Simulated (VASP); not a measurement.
# Single-point calculation of YN

The run: single-point calculation of YN (Fm-3m, 2 atoms in the cell). Method and program: DFT, plane waves, PAW, settings varied from a r2SCAN run (VASP 6.6.1).

The structure was built on a prototype by a generator. The geometry comes from this level: r2SCAN (a point of a series of strains).

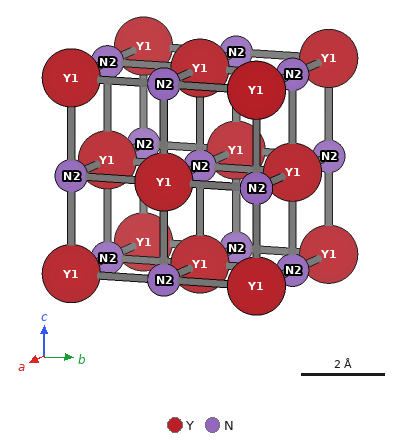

The structure (ball-and-stick view of the cell 4 times as large as that of the calculation, set on its symmetry axes, seen slightly off an axis; atoms are numbered from 1 in the order of the input). Near neighbours in the crystal (not all of them lie inside the picture): Y has 6 N at 2.40 Å; N has 6 Y at 2.40 Å.

## INCAR
```
ENCUT = 520.000000
EDIFF = 1.00e-07
ALGO = Normal
METAGGA = R2SCAN
PREC = Accurate
IBRION = -1
ISIF = 2
NBANDS = 15
NSW = 0
LASPH = .TRUE.
LCHARG = .FALSE.
LWAVE = .FALSE.
LREAL = .FALSE.
ISMEAR = 0
SIGMA = 0.2
NELM = 87
```

## KPOINTS
```
KPOINTS created by Atomic Simulation Environment
0
Gamma
10 10 10
0 0 0
```

## POSCAR
```
Y  N
 1.0000000000000000
     0.0000000000000000    2.3990871798000000    2.3990871798000000
     2.3990871798000000    0.0000000000000000    2.3990871798000000
     2.3990871798000000    2.3990871798000000    0.0000000000000000
 Y   N
   1   1
Cartesian
  0.0000000000000000  0.0000000000000000  0.0000000000000000
  2.3990871797999995  2.3990871797999995  2.3990871797999995
```

Run on 1 CPU thread, shared host.

Launch command:
```bash
mpirun -np 1 vasp_std
```

## OSZICAR
```
N       E                     dE             d eps       ncg     rms          rms(c)
DAV:   1     0.349573990157E+02    0.34957E+02   -0.86709E+03  1410   0.111E+03
DAV:   2    -0.385647102079E+02   -0.73522E+02   -0.67659E+02  1895   0.235E+02
DAV:   3    -0.416082392863E+02   -0.30435E+01   -0.30190E+01  1842   0.411E+01
DAV:   4    -0.416495719036E+02   -0.41333E-01   -0.41321E-01  1606   0.462E+00
DAV:   5    -0.416500110960E+02   -0.43919E-03   -0.43919E-03  1746   0.397E-01    0.364E+01
DAV:   6    -0.331840830178E+02    0.84659E+01   -0.59538E+00  1711   0.231E+01    0.346E+01
DAV:   7    -0.333590131864E+02   -0.17493E+00   -0.43212E-01  1641   0.583E+00    0.223E+01
DAV:   8    -0.333843082104E+02   -0.25295E-01   -0.10845E-01  2158   0.300E+00    0.243E+00
DAV:   9    -0.333806273682E+02    0.36808E-02   -0.15123E-02  1641   0.963E-01    0.592E-01
DAV:  10    -0.333805631410E+02    0.64227E-04   -0.13233E-03  1648   0.427E-01    0.235E-01
DAV:  11    -0.333805863206E+02   -0.23180E-04   -0.21036E-04  1572   0.147E-01    0.668E-02
DAV:  12    -0.333805759881E+02    0.10333E-04   -0.24532E-05  1789   0.530E-02    0.593E-02
DAV:  13    -0.333805775025E+02   -0.15144E-05   -0.73071E-06  1578   0.285E-02    0.823E-03
DAV:  14    -0.333805774065E+02    0.96025E-07   -0.49213E-07  1781   0.681E-03
   1 F= -.33380577E+02 E0= -.33380492E+02  d E =-.170695E-03
```

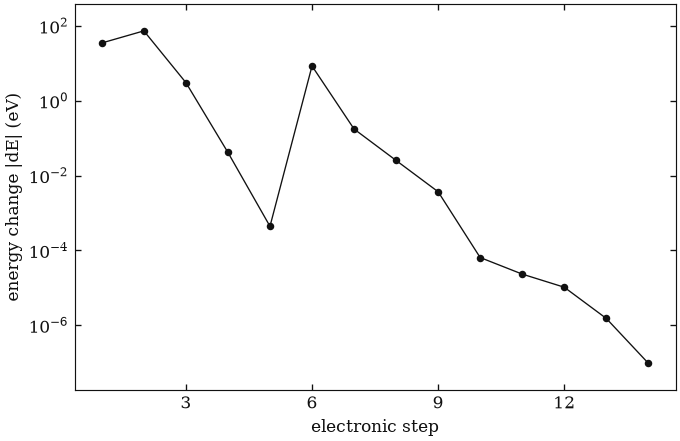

Convergence of the self-consistent field: energy change |dE| against the electronic step. It takes 14 electronic steps. The density is held fixed in the first few steps, and dE rises again when its update begins.

## Parts of OUTCAR
```
k-points           NKPTS =     47   k-points in BZ     NKDIM =     47   number of bands    NBANDS=     15

   NELECT =      16.0000    total number of electrons

   dimension x,y,z NGX =    28 NGY =   28 NGZ =   28
   dimension x,y,z NGXF=    56 NGYF=   56 NGZF=   56

  energy-cutoff  :      520.00
  volume of cell :       27.62
      direct lattice vectors                 reciprocal lattice vectors
     0.000000000  2.399087180  2.399087180    -0.208412601  0.208412601  0.208412601
     2.399087180  0.000000000  2.399087180     0.208412601 -0.208412601  0.208412601
     2.399087180  2.399087180  0.000000000     0.208412601  0.208412601 -0.208412601

 k-points in reciprocal lattice and weights: KPOINTS created by Atomic Simulation Env
   0.00000000  0.00000000  0.00000000       0.001
   0.10000000  0.00000000  0.00000000       0.008
   0.20000000  0.00000000  0.00000000       0.008
   0.30000000  0.00000000  0.00000000       0.008
   0.40000000  0.00000000  0.00000000       0.008
   0.50000000  0.00000000  0.00000000       0.004
   0.10000000  0.10000000  0.00000000       0.006
   0.20000000  0.10000000  0.00000000       0.024
   0.30000000  0.10000000  0.00000000       0.024
   0.40000000  0.10000000  0.00000000       0.024
   0.50000000  0.10000000  0.00000000       0.024
  -0.40000000  0.10000000  0.00000000       0.024
  -0.30000000  0.10000000  0.00000000       0.024
  -0.20000000  0.10000000  0.00000000       0.024
  -0.10000000  0.10000000  0.00000000       0.012
   0.20000000  0.20000000  0.00000000       0.006
   0.30000000  0.20000000  0.00000000       0.024
   0.40000000  0.20000000  0.00000000       0.024
   0.50000000  0.20000000  0.00000000       0.024
  -0.40000000  0.20000000  0.00000000       0.024
  -0.30000000  0.20000000  0.00000000       0.024
  -0.20000000  0.20000000  0.00000000       0.012
   0.30000000  0.30000000  0.00000000       0.006
   0.40000000  0.30000000  0.00000000       0.024
   0.50000000  0.30000000  0.00000000       0.024
  -0.40000000  0.30000000  0.00000000       0.024
  -0.30000000  0.30000000  0.00000000       0.012
   0.40000000  0.40000000  0.00000000       0.006
   0.50000000  0.40000000  0.00000000       0.024
  -0.40000000  0.40000000  0.00000000       0.012
   0.50000000  0.50000000  0.00000000       0.003
   0.30000000  0.20000000  0.10000000       0.024
   0.40000000  0.20000000  0.10000000       0.048
   0.50000000  0.20000000  0.10000000       0.048
  -0.40000000  0.20000000  0.10000000       0.024
   0.40000000  0.30000000  0.10000000       0.024
   0.50000000  0.30000000  0.10000000       0.048
  -0.40000000  0.30000000  0.10000000       0.048
  -0.30000000  0.30000000  0.10000000       0.048
  -0.20000000  0.30000000  0.10000000       0.024
   0.50000000  0.40000000  0.10000000       0.024
  -0.40000000  0.40000000  0.10000000       0.048
  -0.30000000  0.40000000  0.10000000       0.024
  -0.40000000  0.50000000  0.10000000       0.012
  -0.40000000  0.40000000  0.20000000       0.024
  -0.30000000  0.40000000  0.20000000       0.024
  -0.30000000  0.50000000  0.20000000       0.012

 E-fermi :   4.6097

 k-point     1 :       0.0000    0.0000    0.0000
  band No.  band energies     occupation
      1     -37.5612      2.00000
      2     -16.4915      2.00000
      3     -16.4915      2.00000
      4     -16.4915      2.00000
      5      -9.4328      2.00000
      6       4.3648      1.91656
      7       4.3648      1.91656
      8       4.3648      1.91655
      9       8.0314      0.00000
     10       8.0314      0.00000
     11       8.0314      0.00000
     12       9.8053      0.00000
     13      10.1989      0.00000
     14      10.1989      0.00000
     15      16.1901      0.00000

 k-point     2 :       0.1000    0.0000    0.0000
  band No.  band energies     occupation
      1     -37.5463      2.00000
      2     -16.6541      2.00000
      3     -16.5005      2.00000
      4     -16.5005      2.00000
      5      -9.2243      2.00000
      6       3.7528      2.00000
      7       3.9980      1.99998
      8       3.9980      1.99998
      9       8.1263      0.00000
     10       8.2979      0.00000
     11       8.2979      0.00000
     12      10.3665      0.00000
     13      10.7582      0.00000
     14      10.7582      0.00000
     15      16.8895      0.00000

 k-point     3 :       0.2000    0.0000    0.0000
  band No.  band energies     occupation
      1     -37.5069      2.00000
      2     -17.0460      2.00000
      3     -16.5237      2.00000
      4     -16.5237      2.00000
      5      -8.7043      2.00000
      6       2.5184      2.00000
      7       3.2488      2.00000
      8       3.2488      2.00000
      9       8.4003      0.00000
     10       9.0109      0.00000
     11       9.0109      0.00000
     12      11.5984      0.00000
     13      12.1050      0.00000
     14      12.1050      0.00000
     15      18.5583      0.00000

 k-point     4 :       0.3000    0.0000    0.0000
  band No.  band energies     occupation
      1     -37.4577      2.00000
      2     -17.4798      2.00000
      3     -16.5520      2.00000
      4     -16.5520      2.00000
      5      -8.0907      2.00000
      6       1.3157      2.00000
      7       2.5440      2.00000
      8       2.5440      2.00000
      9       9.0244      0.00000
     10      10.0365      0.00000
     11      10.0365      0.00000
     12      12.6764      0.00000
     13      13.7163      0.00000
     14      13.7163      0.00000
     15      19.7426      0.00000

 k-point     5 :       0.4000    0.0000    0.0000
  band No.  band energies     occupation
      1     -37.4174      2.00000
      2     -17.8004      2.00000
      3     -16.5746      2.00000
      4     -16.5746      2.00000
      5      -7.5996      2.00000
      6       0.4602      2.00000
      7       2.0737      2.00000
      8       2.0737      2.00000
      9      10.0426      0.00000
     10      11.1021      0.00000
     11      11.1022      0.00000
     12      12.7357      0.00000
     13      15.1634      0.00000
     14      15.1634      0.00000
     15      19.8778      0.00000

 [... the levels of 41 k-points are left out ...]

 k-point    47 :      -0.3000    0.5000    0.2000
  band No.  band energies     occupation
      1     -37.3517      2.00000
      2     -17.3036      2.00000
      3     -17.1099      2.00000
      4     -17.0078      2.00000
      5      -8.5379      2.00000
      6       2.2305      2.00000
      7       2.8562      2.00000
      8       2.9641      2.00000
      9       7.8981      0.00000
     10      10.0974      0.00000
     11      12.7158      0.00000
     12      13.2646      0.00000
     13      14.2399      0.00000
     14      18.2543      0.00000
     15      18.4785      0.00000

  Total        2.0142859      2.0142859      2.0142859     -0.0000000     -0.0000000     -0.0000000
  in kB      116.8593861    116.8593861    116.8593861     -0.0000000     -0.0000000     -0.0000000
  external PRESSURE =     116.8593861 kB  Pullay stress =       0.0000000 kB

 POSITION                                       TOTAL-FORCE (eV/Angst)
 -----------------------------------------------------------------------------------
      0.00000      0.00000      0.00000        -0.000000      0.000000     -0.000000
      2.39909      2.39909      2.39909         0.000000     -0.000000      0.000000
 -----------------------------------------------------------------------------------
    total drift:                                0.000000      0.000000      0.000000

  FREE ENERGIE OF THE ION-ELECTRON SYSTEM (eV)
  ---------------------------------------------------
  free  energy   TOTEN  =       -33.3805774065 eV

  energy  without entropy=      -33.3804067110  energy(sigma->0) =      -33.38049206
```

## Summary

- outcome: converged
- space group (tolerance 0.01 Å): Fm-3m (225)
- electrons treated: 16
- free energy: −33.3806 eV
- Fermi energy: 4.610 eV
- band gap: 0.49 eV
- pressure: 11.69 GPa
- largest force (length of the vector): under 0.001 eV/Å
- wall time: 94 s
- peak memory: 0.2 GiB

## Remarks

Settings chosen away from the usual ones: ISMEAR = 0; SIGMA = 0.2; NELM = 87. These settings are looser than, or depart from, a standard set-up, so the numbers are not reference values for this system.

Hardware used: one MPI rank of Intel Xeon Platinum 8488C. The machine was shared with other jobs.
